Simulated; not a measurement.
## Geometry relaxation, with input and output: Ba₆Li₂Ti₈O₂₄ (part 1 of 2)

The run: geometry relaxation of Ba₆Li₂Ti₈O₂₄ (defect cell, 40 atoms in the cell). Method and program: DFT, PBEsol, PAW, plane waves.

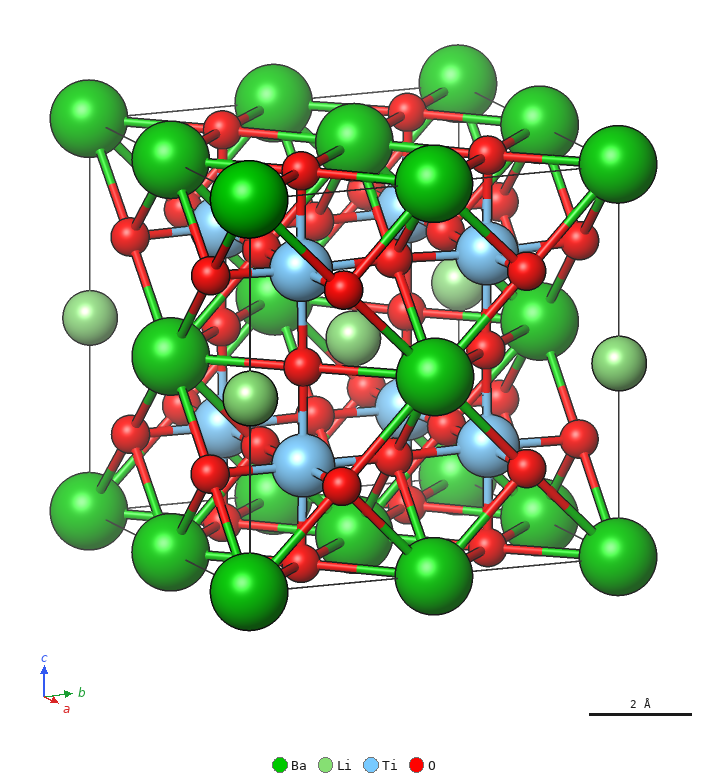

*The starting structure (ball-and-stick view of the cell of the calculation, seen slightly off an axis). An atom can appear more than once, as a periodic image.*

## Input
```yaml
crystal:
  lattice:
    - [7.940420, 0.000000, 0.000000]
    - [0.000000, 7.940420, 0.000000]
    - [0.000000, 0.000000, 7.940420]
  atoms:
    - { symbol: Ba, position: [0.004010, 0.995871, 0.002815] }
    - { symbol: Ba, position: [0.001118, 0.497916, 0.997174] }
    - { symbol: Ba, position: [0.999515, 0.501583, 0.504269] }
    - { symbol: Ba, position: [0.501850, 0.001332, 0.999902] }
    - { symbol: Ba, position: [0.502712, 0.001018, 0.499052] }
    - { symbol: Ba, position: [0.500632, 0.499776, 0.000047] }
    - { symbol: Li, position: [0.004910, 0.998672, 0.495175] }
    - { symbol: Li, position: [0.497783, 0.498020, 0.499830] }
    - { symbol: Ti, position: [0.256482, 0.251049, 0.248560] }
    - { symbol: Ti, position: [0.248290, 0.249292, 0.754795] }
    - { symbol: Ti, position: [0.250486, 0.749348, 0.247280] }
    - { symbol: Ti, position: [0.252324, 0.750322, 0.750823] }
    - { symbol: Ti, position: [0.750172, 0.252638, 0.249730] }
    - { symbol: Ti, position: [0.749269, 0.247229, 0.748113] }
    - { symbol: Ti, position: [0.748231, 0.754011, 0.254797] }
    - { symbol: Ti, position: [0.755360, 0.748309, 0.746997] }
    - { symbol: O, position: [0.248735, 0.251591, 0.001769] }
    - { symbol: O, position: [0.250741, 0.247309, 0.500533] }
    - { symbol: O, position: [0.247579, 0.753407, 0.001380] }
    - { symbol: O, position: [0.250398, 0.750737, 0.495007] }
    - { symbol: O, position: [0.749390, 0.247238, 0.000615] }
    - { symbol: O, position: [0.751136, 0.251821, 0.500902] }
    - { symbol: O, position: [0.749418, 0.753160, 0.995781] }
    - { symbol: O, position: [0.747219, 0.749204, 0.499457] }
    - { symbol: O, position: [0.997785, 0.249879, 0.247640] }
    - { symbol: O, position: [0.002801, 0.252630, 0.748519] }
    - { symbol: O, position: [0.000953, 0.749593, 0.248909] }
    - { symbol: O, position: [0.000822, 0.749492, 0.751916] }
    - { symbol: O, position: [0.495220, 0.247044, 0.247805] }
    - { symbol: O, position: [0.501242, 0.248064, 0.749261] }
    - { symbol: O, position: [0.499281, 0.750225, 0.254251] }
    - { symbol: O, position: [0.495315, 0.748445, 0.749565] }
    - { symbol: O, position: [0.251688, 0.001183, 0.248973] }
    - { symbol: O, position: [0.251945, 0.999787, 0.752115] }
    - { symbol: O, position: [0.248661, 0.502554, 0.251698] }
    - { symbol: O, position: [0.249460, 0.500726, 0.746794] }
    - { symbol: O, position: [0.752615, 0.999296, 0.250875] }
    - { symbol: O, position: [0.751359, 0.001271, 0.755935] }
    - { symbol: O, position: [0.748345, 0.498006, 0.248820] }
    - { symbol: O, position: [0.748080, 0.497268, 0.754896] }
  symmetry: { detect: false }
kpoints:
  mp_grid: { grid: [1, 1, 1], shift: [0.25, 0.25, 0.25] }
hamiltonian:
  xc: pbesol
scf:
  occupations: { method: fermi_dirac, width: 0.01 }
relax:
  f_tol: 0.03
  max_steps: 80
  escape_saddle: false
  adjacent_minimum: "off"
output:
  forces: true
  eigenvalues: true
  populations: true
  write_density: true
  write_potential: true
  elf: true
  volumetric_format: npy
```

Launched with:
```bash
dft run in.yaml --threads 4 --pin off --max-ram 42750MiB --runs-dir r --events-out ev --progress --plain --backend cuda --devices 0, --max-vram 37GiB
```

## What the program printed
```
Pseudopotentials: kind: paw
Functional definition: PBEsol
  exchange = pbesol_x
  correlation = pbesol_c
Crystal: 40 atoms, lattice volume = 500.646 Å³
Basis set: ecut = 420 eV, 9795 PW (Γ), exchange–correlation on 108×108×108 points (8 copies of the dense FFT grid, shifted against one another)
Bands: 193, of which v1, the nominal top of the filled ones, is band 153 counted from 1 (152 counted from 0)
Symmetry: 1 space group operations
k-points: 1
Non-local potential: Ba, projectors of the file, l = 0: 3, l = 1: 2, l = 2: 2, l = 3: 2
Non-local potential: Li, projectors of the file, l = 0: 3, l = 1: 2, l = 2: 1
Non-local potential: Ti, projectors of the file, l = 0: 3, l = 1: 2, l = 2: 3, l = 3: 1
Non-local potential: O, projectors of the file, l = 0: 2, l = 1: 2, l = 2: 1
PAW form: soft (Blöchl's): semilocal exchange-correlation on the pseudo side does not see the compensation charge
PAW frozen core: Ba, regenerated for the run's functional, and the local potential with it (the file was generated under x = pbe(κ = 0.804, μ = 0.2195149727645171), c = pbe(β = 0.06672455060314922))
PAW frozen core: Ti, regenerated for the run's functional, and the local potential with it (the file was generated under x = pbe(κ = 0.804, μ = 0.2195149727645171), c = pbe(β = 0.06672455060314922))
PAW frozen core: O, regenerated for the run's functional, and the local potential with it (the file was generated under x = pbe(κ = 0.804, μ = 0.2195149727645171), c = pbe(β = 0.06672455060314922))
PAW one-centre angular grid: Ba, 194 points (default); XC on 64 Gauss nodes
PAW one-centre angular grid: Li, 110 points (default); XC on 64 Gauss nodes
PAW one-centre angular grid: Ti, 590 points (default); XC on 64 Gauss nodes
PAW one-centre angular grid: O, 110 points (default); XC on 64 Gauss nodes
Initial density: superposition of atomic densities (neutral atoms: chi_scale 0, normalization atom), corrected by the library's trained network
Initial wavefunctions: pseudopotential atomic-orbital guess
Functional: x = pbesol(κ = 0.804, μ = 0.12345679012345678), c = pbesol(β = 0.046)
SCF iter   1: F=—  HF=-68890.377663 eV  |F-HF|=—  |Δ(HF+E_count)|=         —  Δρ=2.75e-2  dr2=4.31e0  ethr=1.77e-3  ⟨swp⟩=6.0  Hψ=791  notcnv=0  defer=4
preconditioner: auto → LDOS  [insulator: Δε(μ)=0.041 eV  Ē_g=11.300 eV  σ=0.010 eV  W_gap=0.77  n_scr=146 (ndim 8)  ℏωp=25.6 eV  f_vac=0.027  D(μ)=40.74/eV (n_scr^D=460)  ε∞_Penn≈6.1  β→1.0]
SCF iter   2: F=—  HF=-68891.447870 eV  |F-HF|=—  |Δ(HF+E_count)|=    1.07e0  Δρ=4.14e-2  dr2=9.44e0  ethr=1.41e-3  ⟨swp⟩=3.0  Hψ=348  notcnv=0  defer=33  recentre
SCF iter   3: F=—  HF=-68889.942387 eV  |F-HF|=—  |Δ(HF+E_count)|=    1.51e0  Δρ=1.23e-2  dr2=8.80e-1  ethr=1.41e-3  ⟨swp⟩=3.0  Hψ=316  notcnv=0  defer=33
SCF iter   4: F=—  HF=-68889.838459 eV  |F-HF|=—  |Δ(HF+E_count)|=   1.04e-1  Δρ=8.25e-3  dr2=4.47e-1  ethr=2.87e-4  ⟨swp⟩=2.0  Hψ=228  notcnv=0  defer=33
SCF iter   5: F=—  HF=-68889.830988 eV  |F-HF|=—  |Δ(HF+E_count)|=   7.47e-3  Δρ=5.52e-3  dr2=2.04e-1  ethr=1.46e-4  ⟨swp⟩=2.0  Hψ=166  notcnv=0  defer=33
SCF iter   6: F=—  HF=-68889.838351 eV  |F-HF|=—  |Δ(HF+E_count)|=   7.36e-3  Δρ=5.03e-3  dr2=1.82e-1  ethr=6.66e-5  ⟨swp⟩=2.0  Hψ=313  notcnv=0  defer=33
SCF iter   7: F=—  HF=-68889.831360 eV  |F-HF|=—  |Δ(HF+E_count)|=   6.99e-3  Δρ=3.70e-3  dr2=9.57e-2  ethr=5.96e-5  ⟨swp⟩=2.0  Hψ=233  notcnv=0  defer=33
SCF iter   8: F=—  HF=-68889.828424 eV  |F-HF|=—  |Δ(HF+E_count)|=   2.94e-3  Δρ=2.58e-3  dr2=4.61e-2  ethr=3.13e-5  ⟨swp⟩=2.0  Hψ=320  notcnv=0  defer=33
SCF iter   9: F=—  HF=-68889.828569 eV  |F-HF|=—  |Δ(HF+E_count)|=   1.45e-4  Δρ=1.84e-3  dr2=2.73e-2  ethr=1.51e-5  ⟨swp⟩=2.0  Hψ=234  notcnv=0  defer=33
SCF iter  10: F=—  HF=-68889.821642 eV  |F-HF|=—  |Δ(HF+E_count)|=   6.93e-3  Δρ=1.59e-3  dr2=1.90e-2  ethr=8.91e-6  ⟨swp⟩=2.0  Hψ=234  notcnv=0  defer=33
SCF iter  11: F=—  HF=-68889.821322 eV  |F-HF|=—  |Δ(HF+E_count)|=   3.20e-4  Δρ=1.29e-3  dr2=1.34e-2  ethr=6.20e-6  ⟨swp⟩=2.0  Hψ=199  notcnv=0  defer=33
SCF iter  12: F=—  HF=-68889.820694 eV  |F-HF|=—  |Δ(HF+E_count)|=   6.28e-4  Δρ=8.99e-4  dr2=6.54e-3  ethr=4.39e-6  ⟨swp⟩=2.0  Hψ=166  notcnv=0  defer=33
SCF iter  13: F=—  HF=-68889.820413 eV  |F-HF|=—  |Δ(HF+E_count)|=   2.81e-4  Δρ=6.62e-4  dr2=3.01e-3  ethr=2.14e-6  ⟨swp⟩=2.0  Hψ=166  notcnv=0  defer=33
SCF iter  14: F=—  HF=-68889.820362 eV  |F-HF|=—  |Δ(HF+E_count)|=   5.09e-5  Δρ=4.88e-4  dr2=1.60e-3  ethr=9.83e-7  ⟨swp⟩=2.0  Hψ=230  notcnv=0  defer=33
SCF iter  15: F=—  HF=-68889.820407 eV  |F-HF|=—  |Δ(HF+E_count)|=   4.49e-5  Δρ=3.52e-4  dr2=8.54e-4  ethr=5.22e-7  ⟨swp⟩=2.0  Hψ=233  notcnv=0  defer=33
SCF iter  16: F=—  HF=-68889.820386 eV  |F-HF|=—  |Δ(HF+E_count)|=   2.07e-5  Δρ=2.92e-4  dr2=5.67e-4  ethr=2.79e-7  ⟨swp⟩=2.0  Hψ=197  notcnv=0  defer=33
SCF iter  17: F=—  HF=-68889.820378 eV  |F-HF|=—  |Δ(HF+E_count)|=   7.84e-6  Δρ=2.40e-4  dr2=4.31e-4  ethr=1.85e-7  ⟨swp⟩=2.0  Hψ=254  notcnv=0  defer=33
SCF iter  18: F=—  HF=-68889.820371 eV  |F-HF|=—  |Δ(HF+E_count)|=   7.27e-6  Δρ=2.08e-4  dr2=3.20e-4  ethr=1.41e-7  ⟨swp⟩=2.0  Hψ=163  notcnv=0  defer=33
SCF iter  19: F=—  HF=-68889.820360 eV  |F-HF|=—  |Δ(HF+E_count)|=   1.11e-5  Δρ=1.69e-4  dr2=2.12e-4  ethr=1.04e-7  ⟨swp⟩=2.0  Hψ=161  notcnv=0  defer=33
SCF iter  20: F=—  HF=-68889.820355 eV  |F-HF|=—  |Δ(HF+E_count)|=   5.52e-6  Δρ=1.46e-4  dr2=1.55e-4  ethr=6.93e-8  ⟨swp⟩=2.0  Hψ=165  notcnv=0  defer=33
relax step   1: F+E_penalty+E_count = -68889.82032470 eV  Δ(F+E_penalty+E_count) = +0.000e0 eV  max|allowed force component| = 1.477e0 eV/Å  Δτ_max = 0.0000 Å  (25 SCF iters, dr2 threshold 2.25e-5 eV, accepted)
Initial density: handed on by an earlier stage of this run
Initial wavefunctions: those handed on with the density
preconditioner: auto → LDOS  [insulator: Δε(μ)=0.078 eV  Ē_g=11.463 eV  σ=0.010 eV  W_gap=0.96  n_scr=146 (ndim 8)  ℏωp=25.6 eV  f_vac=0.026  D(μ)=7.95/eV (n_scr^D=32)  ε∞_Penn≈6.0  β→1.0]
relax step   2: F+E_penalty+E_count = -68889.71206879 eV  Δ(F+E_penalty+E_count) = +1.083e-1 eV  max|allowed force component| = 1.193e0 eV/Å  Δτ_max = 0.1957 Å  (22 SCF iters, dr2 threshold 1.00e-4 eV, rejected (line search))
preconditioner: auto → LDOS  [insulator: Δε(μ)=0.056 eV  Ē_g=11.450 eV  σ=0.010 eV  W_gap=0.88  n_scr=146 (ndim 8)  ℏωp=25.6 eV  f_vac=0.025  D(μ)=21.96/eV (n_scr^D=178)  ε∞_Penn≈6.0  β→1.0]
relax step   3: F+E_penalty+E_count = -68890.08663472 eV  Δ(F+E_penalty+E_count) = -2.663e-1 eV  max|allowed force component| = 5.611e-1 eV/Å  Δτ_max = 0.0963 Å  (31 SCF iters, accepted)
preconditioner: auto → LDOS  [insulator: Δε(μ)=0.029 eV  Ē_g=11.451 eV  σ=0.010 eV  W_gap=0.62  n_scr=146 (ndim 8)  ℏωp=25.6 eV  f_vac=0.025  D(μ)=68.73/eV (n_scr^D=1020)  ε∞_Penn≈6.0  β→1.0]
relax step   4: F+E_penalty+E_count = -68890.15265277 eV  Δ(F+E_penalty+E_count) = -6.602e-2 eV  max|allowed force component| = 2.104e-1 eV/Å  Δτ_max = 0.0974 Å  (19 SCF iters, dr2 threshold 1.97e-5 eV, accepted)
preconditioner: auto → LDOS  [insulator: Δε(μ)=0.035 eV  Ē_g=11.455 eV  σ=0.010 eV  W_gap=0.70  n_scr=146 (ndim 8)  ℏωp=25.6 eV  f_vac=0.025  D(μ)=54.63/eV (n_scr^D=738)  ε∞_Penn≈6.0  β→1.0]
relax step   5: F+E_penalty+E_count = -68890.20450150 eV  Δ(F+E_penalty+E_count) = -5.185e-2 eV  max|allowed force component| = 1.528e-1 eV/Å  Δτ_max = 0.1465 Å  (21 SCF iters, dr2 threshold 6.22e-6 eV, accepted)
preconditioner: auto → LDOS  [insulator: Δε(μ)=0.036 eV  Ē_g=11.459 eV  σ=0.010 eV  W_gap=0.71  n_scr=146 (ndim 8)  ℏωp=25.6 eV  f_vac=0.027  D(μ)=50.88/eV (n_scr^D=690)  ε∞_Penn≈6.0  β→1.0]
relax step   6: F+E_penalty+E_count = -68890.26661887 eV  Δ(F+E_penalty+E_count) = -6.212e-2 eV  max|allowed force component| = 2.211e-1 eV/Å  Δτ_max = 0.1959 Å  (20 SCF iters, dr2 threshold 3.28e-6 eV, accepted)
preconditioner: auto → LDOS  [insulator: Δε(μ)=0.041 eV  Ē_g=11.465 eV  σ=0.010 eV  W_gap=0.78  n_scr=146 (ndim 8)  ℏωp=25.6 eV  f_vac=0.030  D(μ)=42.21/eV (n_scr^D=484)  ε∞_Penn≈6.0  β→1.0]
relax step   7: F+E_penalty+E_count = -68890.32661313 eV  Δ(F+E_penalty+E_count) = -5.999e-2 eV  max|allowed force component| = 2.835e-1 eV/Å  Δτ_max = 0.1956 Å  (16 SCF iters, dr2 threshold 2.58e-5 eV, accepted)
preconditioner: auto → LDOS  [metal: Δε(μ)=0.019 eV  Ē_g=11.465 eV  σ=0.010 eV  W_gap=0.45  n_scr=146 (ndim 8)  ℏωp=25.6 eV  f_vac=0.032  D(μ)=86.54/eV (n_scr^D=1418)  β→1.0]
relax step   8: F+E_penalty+E_count = -68890.39547737 eV  Δ(F+E_penalty+E_count) = -6.886e-2 eV  max|allowed force component| = 2.680e-1 eV/Å  Δτ_max = 0.1924 Å  (13 SCF iters, dr2 threshold 8.04e-5 eV, accepted)
preconditioner: auto → LDOS  [metal: Δε(μ)=0.009 eV  Ē_g=11.472 eV  σ=0.010 eV  W_gap=0.22  n_scr=146 (ndim 8)  ℏωp=25.6 eV  f_vac=0.035  D(μ)=98.64/eV (n_scr^D=1790)  β→1.0]
relax step   9: F+E_penalty+E_count = -68890.46959517 eV  Δ(F+E_penalty+E_count) = -7.412e-2 eV  max|allowed force component| = 1.989e-1 eV/Å  Δτ_max = 0.1959 Å  (14 SCF iters, dr2 threshold 6.41e-5 eV, accepted)
preconditioner: auto → LDOS  [insulator: Δε(μ)=0.046 eV  Ē_g=11.490 eV  σ=0.010 eV  W_gap=0.82  n_scr=146 (ndim 8)  ℏωp=25.6 eV  f_vac=0.036  D(μ)=34.70/eV (n_scr^D=388)  ε∞_Penn≈6.0  β→1.0]
relax step  10: F+E_penalty+E_count = -68890.51692195 eV  Δ(F+E_penalty+E_count) = -4.733e-2 eV  max|allowed force component| = 2.892e-1 eV/Å  Δτ_max = 0.1914 Å  (17 SCF iters, dr2 threshold 2.18e-5 eV, accepted)
preconditioner: auto → LDOS  [insulator: Δε(μ)=0.071 eV  Ē_g=11.521 eV  σ=0.010 eV  W_gap=0.94  n_scr=146 (ndim 8)  ℏωp=25.6 eV  f_vac=0.038  D(μ)=12.47/eV (n_scr^D=80)  ε∞_Penn≈5.9  β→1.0]
relax step  11: F+E_penalty+E_count = -68890.57957190 eV  Δ(F+E_penalty+E_count) = -6.265e-2 eV  max|allowed force component| = 2.571e-1 eV/Å  Δτ_max = 0.1939 Å  (15 SCF iters, dr2 threshold 4.61e-5 eV, accepted)
preconditioner: auto → LDOS  [insulator: Δε(μ)=0.033 eV  Ē_g=11.618 eV  σ=0.010 eV  W_gap=0.68  n_scr=146 (ndim 8)  ℏωp=25.6 eV  f_vac=0.037  D(μ)=53.72/eV (n_scr^D=738)  ε∞_Penn≈5.9  β→1.0]
relax step  12: F+E_penalty+E_count = -68890.62176137 eV  Δ(F+E_penalty+E_count) = -4.219e-2 eV  max|allowed force component| = 3.843e-1 eV/Å  Δτ_max = 0.2000 Å  (18 SCF iters, dr2 threshold 5.22e-5 eV, accepted)
preconditioner: auto → LDOS  [insulator: Δε(μ)=0.079 eV  Ē_g=11.650 eV  σ=0.010 eV  W_gap=0.96  n_scr=146 (ndim 8)  ℏωp=25.6 eV  f_vac=0.038  D(μ)=7.71/eV (n_scr^D=32)  ε∞_Penn≈5.8  β→1.0]
relax step  13: F+E_penalty+E_count = -68890.64281219 eV  Δ(F+E_penalty+E_count) = -2.105e-2 eV  max|allowed force component| = 2.730e-1 eV/Å  Δτ_max = 0.2000 Å  (17 SCF iters, dr2 threshold 1.00e-4 eV, accepted)
preconditioner: auto → LDOS  [insulator: Δε(μ)=0.061 eV  Ē_g=11.635 eV  σ=0.010 eV  W_gap=0.91  n_scr=146 (ndim 8)  ℏωp=25.6 eV  f_vac=0.036  D(μ)=18.49/eV (n_scr^D=146)  ε∞_Penn≈5.8  β→1.0]
relax step  14: F+E_penalty+E_count = -68890.73848093 eV  Δ(F+E_penalty+E_count) = -9.567e-2 eV  max|allowed force component| = 1.547e-1 eV/Å  Δτ_max = 0.2000 Å  (15 SCF iters, dr2 threshold 3.76e-5 eV, accepted)
preconditioner: auto → LDOS  [insulator: Δε(μ)=0.068 eV  Ē_g=11.715 eV  σ=0.010 eV  W_gap=0.93  n_scr=146 (ndim 8)  ℏωp=25.6 eV  f_vac=0.035  D(μ)=12.77/eV (n_scr^D=80)  ε∞_Penn≈5.8  β→1.0]
relax step  15: F+E_penalty+E_count = -68890.61007394 eV  Δ(F+E_penalty+E_count) = +1.284e-1 eV  max|allowed force component| = 1.354e0 eV/Å  Δτ_max = 0.1985 Å  (18 SCF iters, dr2 threshold 7.68e-6 eV, rejected (line search))
preconditioner: auto → LDOS  [insulator: Δε(μ)=0.022 eV  Ē_g=11.711 eV  σ=0.010 eV  W_gap=0.50  n_scr=146 (ndim 8)  ℏωp=25.6 eV  f_vac=0.036  D(μ)=76.32/eV (n_scr^D=1236)  ε∞_Penn≈5.8  β→1.0]
relax step  16: F+E_penalty+E_count = -68890.75234980 eV  Δ(F+E_penalty+E_count) = -1.387e-2 eV  max|allowed force component| = 6.462e-2 eV/Å  Δτ_max = 0.0992 Å  (27 SCF iters, accepted)
preconditioner: auto → LDOS  [insulator: Δε(μ)=0.041 eV  Ē_g=11.662 eV  σ=0.010 eV  W_gap=0.77  n_scr=146 (ndim 8)  ℏωp=25.6 eV  f_vac=0.037  D(μ)=43.26/eV (n_scr^D=484)  ε∞_Penn≈5.8  β→1.0]
relax step  17: F+E_penalty+E_count = -68890.76348255 eV  Δ(F+E_penalty+E_count) = -1.113e-2 eV  max|allowed force component| = 7.149e-2 eV/Å  Δτ_max = 0.0989 Å  (23 SCF iters, accepted)
preconditioner: auto → LDOS  [insulator: Δε(μ)=0.047 eV  Ē_g=11.666 eV  σ=0.010 eV  W_gap=0.83  n_scr=146 (ndim 8)  ℏωp=25.6 eV  f_vac=0.037  D(μ)=32.76/eV (n_scr^D=340)  ε∞_Penn≈5.8  β→1.0]
relax step  18: F+E_penalty+E_count = -68890.78203320 eV  Δ(F+E_penalty+E_count) = -1.855e-2 eV  max|allowed force component| = 1.412e-1 eV/Å  Δτ_max = 0.1467 Å  (24 SCF iters, accepted)
preconditioner: auto → LDOS  [insulator: Δε(μ)=0.056 eV  Ē_g=11.669 eV  σ=0.010 eV  W_gap=0.89  n_scr=146 (ndim 8)  ℏωp=25.6 eV  f_vac=0.038  D(μ)=22.66/eV (n_scr^D=202)  ε∞_Penn≈5.8  β→1.0]
relax step  19: F+E_penalty+E_count = -68890.79672845 eV  Δ(F+E_penalty+E_count) = -1.470e-2 eV  max|allowed force component| = 1.869e-1 eV/Å  Δτ_max = 0.1951 Å  (14 SCF iters, dr2 threshold 1.99e-5 eV, accepted)
preconditioner: auto → LDOS  [insulator: Δε(μ)=0.026 eV  Ē_g=11.659 eV  σ=0.010 eV  W_gap=0.57  n_scr=146 (ndim 8)  ℏωp=25.6 eV  f_vac=0.039  D(μ)=70.81/eV (n_scr^D=1044)  ε∞_Penn≈5.8  β→1.0]
```
